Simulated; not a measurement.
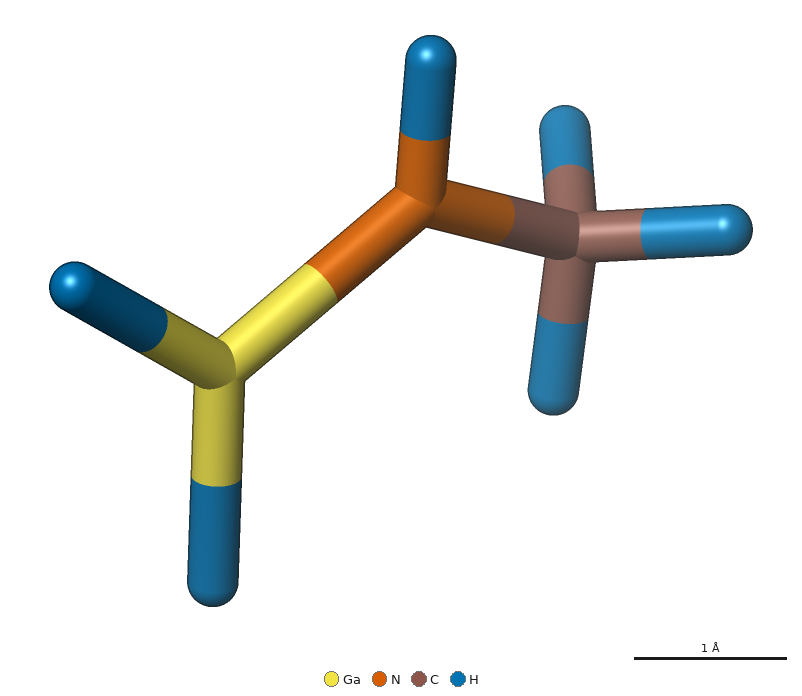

Rendered structure (stick style). Every bond is drawn as one stick, whatever its order.

The geometry was computed by an optimisation with PBE0-D4/def2-TZVP.

Describe the molecule.

The molecule is CH6GaN. This geometry has Cs symmetry. Coordination: 1 Ga trigonal planar; 1 N trigonal planar; 1 C tetrahedral.

More results for the same structure follow; atom numbers are the same in all pictures, views and colours differ.

## Charges

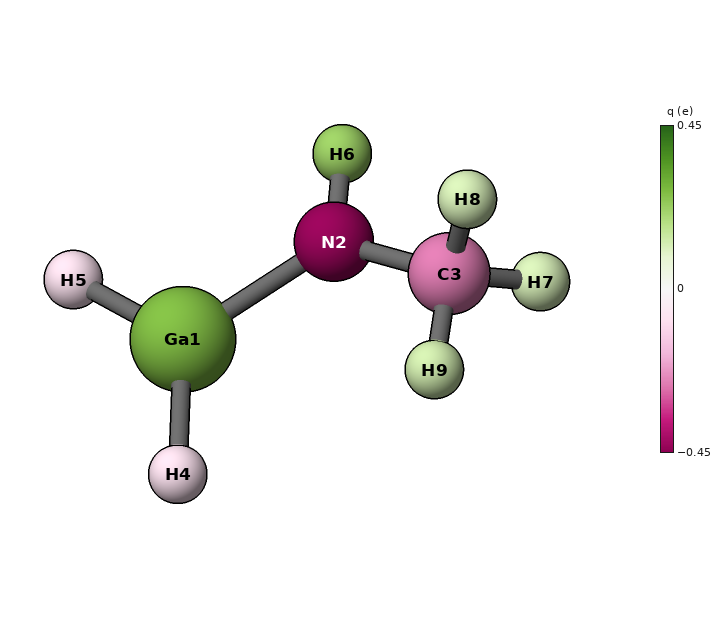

Atoms are coloured by their Mulliken charges. Method: RKS PBE0-D4/def2-TZVP.

Question: Which atom carries the highest charge (most positive or least negative)?

Answer: Ga1 (0.26 e).

Question: And the lowest?

Answer: N2 (−0.43 e).

List the Mulliken charges.

| atom | value (e) |
| --- | --- |
| Ga1 | 0.26 |
| N2 | −0.43 |
| C3 | −0.26 |
| H4 | −0.08 |
| H5 | −0.08 |
| H6 | 0.22 |
| H7 | 0.12 |
| H8 | 0.12 |
| H9 | 0.13 |

## Dipole moment

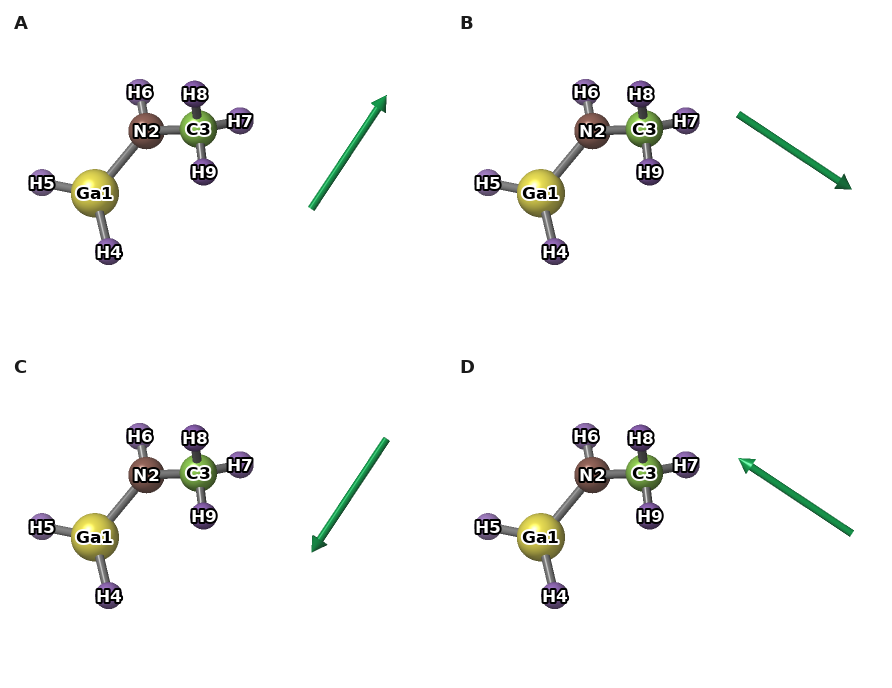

The same molecule four times, each with an arrow. Method: RKS PBE0-D4/def2-TZVP.

Question: Which arrow points along the dipole moment, from the negative to the positive end?

Answer: A. The dipole moment is 0.99 D; it points from the side of H4 to the side of H7, H8 (the outermost atoms at the two ends).

## Thermal motion

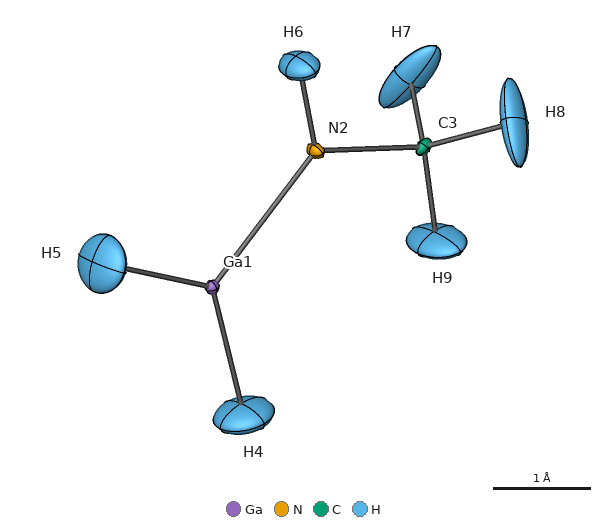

Displacement ellipsoids at the 50 % level, from the internal vibrations of the free molecule (harmonic, no overall translation or rotation; no half-axis is drawn under 0.075 Å). Vibrations computed with RKS PBE0-D4/def2-TZVP. Temperature: 298 K.

Question: Which atom has the largest mean-square displacement?

Answer: H7, H8, with U_eq = 0.0402 Å².

Question: Does H8 move more along its bond or across it?

Answer: Across it: the root-mean-square amplitude is 0.085 Å along the bond and up to 0.313 Å across, since bending and torsion are softer than stretching.

List U_eq and the three principal root-mean-square amplitudes for each kind of atom.

```csv
atom,U_eq (Å²),rms amplitudes (Å)
Ga1,0.00014,"0.006, 0.009, 0.017"
N2,0.0034,"0.035, 0.055, 0.077"
C3,0.0021,"0.026, 0.033, 0.066"
H4,0.0322,"0.091, 0.204, 0.216"
H5,0.0340,"0.092, 0.197, 0.234"
H6,0.0171,"0.083, 0.119, 0.174"
"H7, H8",0.0402,"0.085, 0.125, 0.313"
H9,0.0338,"0.077, 0.165, 0.261"
```

Mulliken values depend strongly on the basis set and can even reverse the polarity of a bond.

Wall-clock times with 9 atoms in the input: PBE0-D4/def2-TZVP relaxation, 8.5 s; PBE0-D4/def2-TZVP vibrational analysis, 63 s. They ran on 4 threads of Arm Neoverse V1. Launch command: `dft run in.yaml --threads 4 --pin off --events-out ev --progress --plain --max-ram 9574MiB`. This isn't a like-for-like benchmark. The hosts were shared, so the times are rough. The program was a development build.
